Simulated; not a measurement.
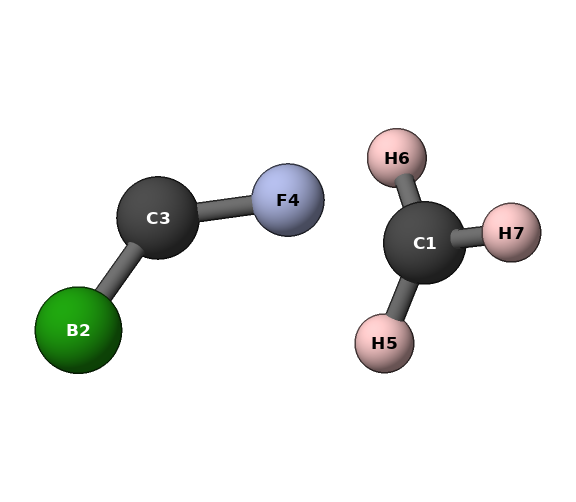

The questions are on Mulliken charges. Charge +1, singlet. The computed structure is the end point of a PBE-D4/def2-SVP optimisation. No frequency run is at hand to confirm it as a minimum. Method: RKS PBE-D4/def2-SVP.

Give the Mulliken charges atom by atom.

| atom | value (e) |
| --- | --- |
| C1 | 0.04 |
| B2 | 0.25 |
| C3 | 0.19 |
| F4 | −0.01 |
| H5 | 0.17 |
| H6 | 0.18 |
| H7 | 0.18 |

Mulliken values depend strongly on the basis set and can even reverse the polarity of a bond.

Timing: the run behind this (7 atoms in its input) needed 19 s of wall time on 2 threads of Arm Neoverse V2. The host was shared, so the time is rough. The program was a development build.
